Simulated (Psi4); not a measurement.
**C₂H₂Cl₂Si: energy and gradient calculation**

System: C₂H₂Cl₂Si, SMILES C#C[SiH](Cl)Cl.
Method: r2SCAN/def2-SVPD, RKS (Psi4 1.11).

The geometry comes from this level: PBE0-D4/def2-TZVP.

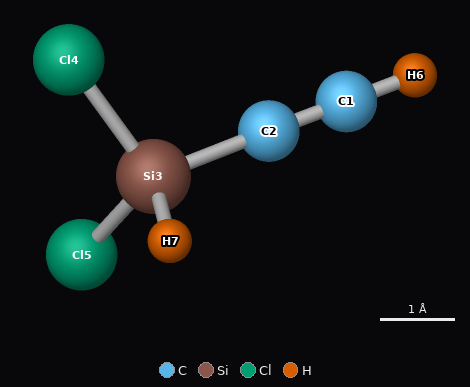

The input geometry (ball-and-stick view, seen at a tilt; atoms are numbered from 1 in the order of the input).

The input (c2h2cl2si.py):
```python
import psi4

psi4.set_memory(1600000000)
psi4.set_num_threads(1)
psi4.set_output_file('c2h2cl2si.out', False)

m = psi4.geometry("""
0 1
C      0.222100    -0.669300     1.881600
C      0.127700    -0.285200     0.743200
Si     0.012700     0.282700    -0.968900
Cl    -1.510600    -0.698400    -1.899200
Cl    -0.353700     2.286200    -0.986900
H      0.302500    -1.008200     2.889500
H      1.260700     0.024000    -1.705100
symmetry c1
""")

psi4.set_options(dict(basis='def2-SVPD', reference='rks', scf_type='df', diis_max_vecs=4))

result, w = psi4.gradient('R2SCAN', return_wfn=True)
print('gradient / Eh bohr^-1')
print(result.np.round(6))
print(f'energy = {w.energy():.10f} Eh')
for k, v in sorted(psi4.core.scalar_variables().items()):
    print(f'{k:45s} {v:18.10f}')
```

Launched with:
```bash
python c2h2cl2si.py
```

What the program printed:
```
Psi4 1.11 release

gradient() will perform analytic gradient computation.

   => Loading Basis Set <=

    Name: DEF2-SVPD
    Role: ORBITAL
    Keyword: BASIS

         ---------------------------------------------------------
                                   SCF
                              RKS Reference
                        1 Threads,   1525 MiB Core
         ---------------------------------------------------------

  ==> Geometry <==

    Molecular point group: c1
    Full point group: C1

    Geometry (in Angstrom), charge = 0, multiplicity = 1:

       Center              X                  Y                   Z               Mass
    ------------   -----------------  -----------------  -----------------  -----------------
         C            0.698691290378    -1.080714540623     2.650896901181    12.000000000000
         C            0.604291290378    -0.696614540623     1.512496901181    12.000000000000
         SI           0.489291290378    -0.128714540623    -0.199603098819    27.976926534650
         CL          -1.034008709622    -1.109814540623    -1.129903098819    34.968852682000
         CL           0.122891290378     1.874785459377    -0.217603098819    34.968852682000
         H            0.779091290378    -1.419614540623     3.658796901181     1.007825032230
         H            1.737291290378    -0.387414540623    -0.935803098819     1.007825032230

  Running in c1 symmetry.

  Rotational constants: A =      0.08028  B =      0.07432  C =      0.04170 [cm^-1]
  Rotational constants: A =   2406.77855  B =   2227.93725  C =   1250.13458 [MHz]
  Nuclear repulsion =  308.263201567225224

  Charge       = 0
  Multiplicity = 1
  Electrons    = 62
  Nalpha       = 31
  Nbeta        = 31

  ==> Algorithm <==

  SCF Algorithm Type is DF.
  DIIS enabled.
  MOM disabled.
  Fractional occupation disabled.
  Guess Type is SAD.
  Energy threshold   = 1.00e-08
  Density threshold  = 1.00e-08
  Integral threshold = 1.00e-12

  ==> Primary Basis <==

  Basis Set: DEF2-SVPD
    Blend: DEF2-SVPD
    Number of shells: 56
    Number of basis functions: 134
    Number of Cartesian functions: 144
    Spherical Harmonics?: true
    Max angular momentum: 2

  ==> DFT Potential <==

   => LibXC <=

    Version 7.1.2

   => Composite Functional: R2SCAN <=

    r2SCAN Meta-GGA XC Functional  (0.1021/acs.jpclett.0c02405)

    Deriv               =              1
    GGA                 =           TRUE
    Meta                =           TRUE

    Exchange Hybrid     =          FALSE
    MP2 Hybrid          =          FALSE

   => Exchange Functionals <=

    1.0000   XC_MGGA_X_R2SCAN

   => Correlation Functionals <=

    1.0000   XC_MGGA_C_R2SCAN

   => LibXC Density Thresholds  <==

    XC_MGGA_C_R2SCAN:  1.00E-15
    XC_MGGA_X_R2SCAN:  1.00E-11

   => Molecular Quadrature <=

    Radial Scheme          =       TREUTLER
    Pruning Scheme         =           NONE
    Nuclear Scheme         =       TREUTLER

    Blocking Scheme        =         OCTREE
    BS radius alpha        =              1
    Pruning alpha          =              1
    Radial Points          =             75
    Spherical Points       =            302
    Total Points           =         151616
    Total Blocks           =           1240
    Max Points             =            256
    Max Functions          =            127
    Weights Tolerance      =       1.00E-15

   => Loading Basis Set <=

    Name: (DEF2-SVPD AUX)
    Role: JKFIT
    Keyword: DF_BASIS_SCF

  ==> Integral Setup <==

  DFHelper Memory: AOs need 0.080 GiB; user supplied 0.080 GiB.
  SCF_SUBTYPE=INCORE selected. In-core MEM_DF algorithm will be used.
  Using in-core AOs.

  ==> MemDFJK: Density-Fitted J/K Matrices <==

    J tasked:                   Yes
    K tasked:                    No
    wK tasked:                   No
    Memory [MiB]:                82
    Algorithm:                 Core
    Schwarz Cutoff:           1E-12
    Mask sparsity (%):       2.8291
    Fitting Condition:        1E-10

   => Auxiliary Basis Set <=

  Basis Set: (DEF2-SVPD AUX)
    Blend: DEF2-UNIVERSAL-JKFIT
    Number of shells: 176
    Number of basis functions: 570
    Number of Cartesian functions: 683
    Spherical Harmonics?: true
    Max angular momentum: 4

  Cached 50.0% of DFT collocation blocks in 0.588 [GiB].

  Minimum eigenvalue in the overlap matrix is 3.8919821019E-05.
  Reciprocal condition number of the overlap matrix is 4.8433215951E-06.
    Using symmetric orthogonalization.

  ==> Pre-Iterations <==

  SCF Guess: Superposition of Atomic Densities via on-the-fly atomic UHF (no occupation information).

   -------------------------
    Irrep   Nso     Nmo
   -------------------------
     A        134     134
   -------------------------
    Total     134     134
   -------------------------

  ==> Iterations <==

                           Total Energy        Delta E     RMS |[F,P]|

   @DF-RKS iter SAD: -1286.51281867151556   -1.28651e+03   0.00000e+00
   @DF-RKS iter   1: -1286.57672022236989   -6.39016e-02   4.50506e-03 DIIS/ADIIS
   @DF-RKS iter   2: -1286.46097284963685    1.15747e-01   5.43622e-03 DIIS/ADIIS
   @DF-RKS iter   3: -1286.78334581369495   -3.22373e-01   1.07516e-03 DIIS/ADIIS
   @DF-RKS iter   4: -1286.78648816666373   -3.14235e-03   9.07966e-04 DIIS/ADIIS
   @DF-RKS iter   5: -1286.79395177373726   -7.46361e-03   2.46327e-04 DIIS/ADIIS
   @DF-RKS iter   6: -1286.79458681789879   -6.35044e-04   2.67334e-05 DIIS
   @DF-RKS iter   7: -1286.79459285254029   -6.03464e-06   1.47742e-05 DIIS
   @DF-RKS iter   8: -1286.79459489737792   -2.04484e-06   7.34527e-06 DIIS
   @DF-RKS iter   9: -1286.79459543250846   -5.35131e-07   2.78707e-06 DIIS
   @DF-RKS iter  10: -1286.79459536551553    6.69929e-08   3.71067e-06 DIIS
   @DF-RKS iter  11: -1286.79459549808280   -1.32567e-07   8.71974e-07 DIIS
   @DF-RKS iter  12: -1286.79459550458978   -6.50698e-09   3.98143e-07 DIIS
   @DF-RKS iter  13: -1286.79459550608271   -1.49294e-09   1.67720e-07 DIIS
   @DF-RKS iter  14: -1286.79459550623892   -1.56206e-10   1.24016e-07 DIIS
   @DF-RKS iter  15: -1286.79459550632396   -8.50378e-11   8.72572e-08 DIIS
   @DF-RKS iter  16: -1286.79459550638035   -5.63887e-11   4.32892e-08 DIIS
   @DF-RKS iter  17: -1286.79459550639763   -1.72804e-11   1.42527e-08 DIIS
   @DF-RKS iter  18: -1286.79459550640036   -2.72848e-12   1.08742e-08 DIIS
   @DF-RKS iter  19: -1286.79459550640013    2.27374e-13   3.22149e-09 DIIS
  Energy and wave function converged.

  ==> Post-Iterations <==

   Electrons on quadrature grid:
      Ntotal   =   62.0000018226 ; deviation = 1.823e-06

    Orbital Energies [Eh]
    ---------------------

    Doubly Occupied:

       1A   -101.192399     2A   -101.192393     3A    -65.921247
       4A    -10.087923     5A    -10.065115     6A     -9.390129
       7A     -9.390125     8A     -7.138474     9A     -7.138469
      10A     -7.132098    11A     -7.132078    12A     -7.131855
      13A     -7.131851    14A     -5.299785    15A     -3.646993
      16A     -3.645059    17A     -3.642225    18A     -0.823439
      19A     -0.797168    20A     -0.733593    21A     -0.563592
      22A     -0.510053    23A     -0.423133    24A     -0.404770
      25A     -0.396007    26A     -0.332371    27A     -0.325458
      28A     -0.312953    29A     -0.308369    30A     -0.293784
      31A     -0.290092

    Virtual:

      32A     -0.059712    33A     -0.058226    34A      0.000907
      35A      0.034072    36A      0.042943    37A      0.043020
      38A      0.065103    39A      0.073800    40A      0.086488
      41A      0.092622    42A      0.100836    43A      0.110729
      44A      0.120479    45A      0.122619    46A      0.139376
      47A      0.146152    48A      0.159963    49A      0.167834
      50A      0.173070    51A      0.190193    52A      0.196955
      53A      0.198236    54A      0.217942    55A      0.251033
      56A      0.258302    57A      0.267354    58A      0.278827
      59A      0.279392    60A      0.288704    61A      0.304002
      62A      0.308035    63A      0.316772    64A      0.323536
      65A      0.324687    66A      0.335994    67A      0.357709
      68A      0.371571    69A      0.377687    70A      0.392397
      71A      0.406434    72A      0.415431    73A      0.416103
      74A      0.435629    75A      0.448708    76A      0.470429
      77A      0.503331    78A      0.509176    79A      0.540252
      80A      0.541280    81A      0.554481    82A      0.639178
      83A      0.651843    84A      0.655523    85A      0.666521
      86A      0.674162    87A      0.738807    88A      0.742928
      89A      0.792419    90A      0.841591    91A      0.856590
      92A      0.865210    93A      0.889531    94A      0.891114
      95A      0.948741    96A      0.958635    97A      0.977357
      98A      0.980490    99A      0.985686   100A      0.993231
     101A      1.000385   102A      1.007165   103A      1.036107
     104A      1.048412   105A      1.092637   106A      1.134282
     107A      1.148317   108A      1.156515   109A      1.164267
     110A      1.186066   111A      1.202816   112A      1.212916
     113A      1.256984   114A      1.283060   115A      1.324487
     116A      1.501636   117A      1.554668   118A      1.578671
     119A      1.585843   120A      1.633737   121A      1.716515
     122A      1.720356   123A      1.785533   124A      1.805619
     125A      1.873330   126A      1.898962   127A      2.036680
     128A      2.046434   129A      2.231722   130A      2.266457
     131A      2.773276   132A      2.776212   133A      2.855736
     134A      3.804555

    Final Occupation by Irrep:
              A
    DOCC [    31 ]
    NA   [    31 ]
    NB   [    31 ]

  @DF-RKS Final Energy: -1286.79459550640013

   => Energetics <=

    Nuclear Repulsion Energy =            308.2632015672252237
    One-Electron Energy =               -2388.0010722646593422
    Two-Electron Energy =                 881.7721774963962389
    DFT Exchange-Correlation Energy =     -88.8289023053620497
    Empirical Dispersion Energy =           0.0000000000000000
    VV10 Nonlocal Energy =                  0.0000000000000000
    Total Energy =                      -1286.7945955064001282

Computation Completed

Properties will be evaluated at   0.000000,   0.000000,   0.000000 [a0]

Properties computed using the SCF density matrix

 Multipole Moments:

 ------------------------------------------------------------------------------------
     Multipole            Electronic (a.u.)      Nuclear  (a.u.)        Total (a.u.)
 ------------------------------------------------------------------------------------

 L = 1.  Multiply by 2.5417464519 to convert [e a0] to [Debye]
 Dipole X            :         -2.8147607            3.2037661            0.3890054
 Dipole Y            :          2.0719059           -2.3971205           -0.3252145
 Dipole Z            :         -3.2107801            3.7819238            0.5711437
 Magnitude           :                                                    0.7637374

 ------------------------------------------------------------------------------------

	total time  =         20 seconds =       0.33 minutes

         ------------------------------------------------------------
                                   SCF GRAD
         ------------------------------------------------------------

  ==> Geometry <==

    Molecular point group: c1
    Full point group: C1

    Geometry (in Angstrom), charge = 0, multiplicity = 1:

       Center              X                  Y                   Z               Mass
    ------------   -----------------  -----------------  -----------------  -----------------
         C            0.698691290378    -1.080714540623     2.650896901181    12.000000000000
         C            0.604291290378    -0.696614540623     1.512496901181    12.000000000000
         SI           0.489291290378    -0.128714540623    -0.199603098819    27.976926534650
         CL          -1.034008709622    -1.109814540623    -1.129903098819    34.968852682000
         CL           0.122891290378     1.874785459377    -0.217603098819    34.968852682000
         H            0.779091290378    -1.419614540623     3.658796901181     1.007825032230
         H            1.737291290378    -0.387414540623    -0.935803098819     1.007825032230

  Nuclear repulsion =  308.263201567225224

  ==> Basis Set <==

  Basis Set: DEF2-SVPD
    Blend: DEF2-SVPD
    Number of shells: 56
    Number of basis functions: 134
    Number of Cartesian functions: 144
    Spherical Harmonics?: true
    Max angular momentum: 2

  ==> DFJKGrad: Density-Fitted SCF Gradients <==

    Gradient:                    1
    J tasked:                  Yes
    K tasked:                   No
    wK tasked:                  No
    Integrals threads:           1
    Memory [MiB]:             1144
    Schwarz Cutoff:          1E-12
    Fitting Condition:       1E-10

   => Auxiliary Basis Set <=

  Basis Set: (DEF2-SVPD AUX)
    Blend: DEF2-UNIVERSAL-JKFIT
    Number of shells: 176
    Number of basis functions: 570
    Number of Cartesian functions: 683
    Spherical Harmonics?: true
    Max angular momentum: 4

  ==> DFT Potential <==

   => LibXC <=

    Version 7.1.2

   => Composite Functional: R2SCAN <=

    r2SCAN Meta-GGA XC Functional  (0.1021/acs.jpclett.0c02405)

    Deriv               =              1
    GGA                 =           TRUE
    Meta                =           TRUE

    Exchange Hybrid     =          FALSE
    MP2 Hybrid          =          FALSE

   => Exchange Functionals <=

    1.0000   XC_MGGA_X_R2SCAN

   => Correlation Functionals <=

    1.0000   XC_MGGA_C_R2SCAN

   => LibXC Density Thresholds  <==

    XC_MGGA_C_R2SCAN:  1.00E-15
    XC_MGGA_X_R2SCAN:  1.00E-11

   => Molecular Quadrature <=

    Radial Scheme          =       TREUTLER
    Pruning Scheme         =           NONE
    Nuclear Scheme         =       TREUTLER

    Blocking Scheme        =         OCTREE
    BS radius alpha        =              1
    Pruning alpha          =              1
    Radial Points          =             75
    Spherical Points       =            302
    Total Points           =         151616
    Total Blocks           =           1240
    Max Points             =            256
    Max Functions          =            127
    Weights Tolerance      =       1.00E-15

  -Total Gradient:
     Atom            X                  Y                   Z
    ------   -----------------  -----------------  -----------------
       1       -0.001868140852     0.007223767646    -0.021275583261
       2        0.002159081087    -0.008183033006     0.024030319009
       3       -0.009020429958     0.004619372688    -0.003691592018
       4        0.009556031644     0.005946170762     0.006040131628
       5        0.002385496612    -0.012527097632     0.000385599185
       6       -0.000475668957     0.002085948545    -0.006225561845
       7       -0.001861919460     0.000260130691     0.001511651295

	total time  =          2 seconds =       0.03 minutes
```

Standard output:
```
gradient / Eh bohr^-1
[[-0.001868  0.007224 -0.021276]
 [ 0.002159 -0.008183  0.02403 ]
 [-0.00902   0.004619 -0.003692]
 [ 0.009556  0.005946  0.00604 ]
 [ 0.002385 -0.012527  0.000386]
 [-0.000476  0.002086 -0.006226]
 [-0.001862  0.00026   0.001512]]
energy = -1286.7945955064 Eh
CURRENT ENERGY                                  -1286.7945955064
CURRENT REFERENCE ENERGY                        -1286.7945955064
DD SOLVATION ENERGY                                 0.0000000000
DFT FUNCTIONAL TOTAL ENERGY                     -1286.7945955064
DFT TOTAL ENERGY                                -1286.7945955064
DFT VV10 ENERGY                                     0.0000000000
DFT XC ENERGY                                     -88.8289023054
GRID ELECTRONS ALPHA                               31.0000009113
GRID ELECTRONS BETA                                31.0000009113
GRID ELECTRONS TOTAL                               62.0000018226
NUCLEAR REPULSION ENERGY                          308.2632015672
ONE-ELECTRON ENERGY                             -2388.0010722647
PCM POLARIZATION ENERGY                             0.0000000000
PE ENERGY                                           0.0000000000
SCF ITERATION ENERGY                            -1286.7945955064
SCF ITERATIONS                                     19.0000000000
SCF TOTAL ENERGY                                -1286.7945955064
TWO-ELECTRON ENERGY                               881.7721774964
XC GRID RADIAL POINTS                              75.0000000000
XC GRID SPHERICAL POINTS                          302.0000000000
XC GRID TOTAL POINTS                           151616.0000000000
```

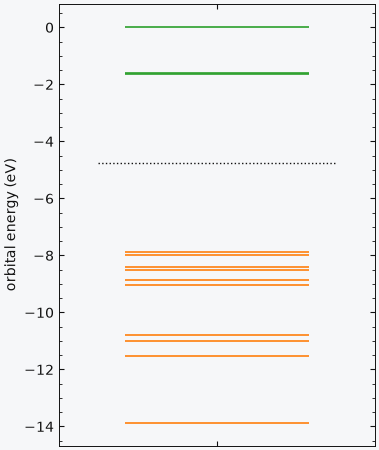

Orbital energies near the frontier; the dotted line parts filled from empty levels, and levels within 0.02 eV of each other stand side by side. Highest filled −7.89 eV, lowest empty −1.62 eV, 6.27 eV apart.

Summary:

```tsv
quantity	value
outcome	converged
total energy	−1286.794596 hartree
basis functions	134
largest force	1.310 eV/Å
HOMO	−7.89 eV
LUMO	−1.62 eV
dipole moment	1.94 D
hardware	1 thread of INTEL XEON PLATINUM @ 2.30GHz (Emerald Rapids), 24 GiB of memory available, shared host
wall time	24 s
peak memory	0.89 GiB
```
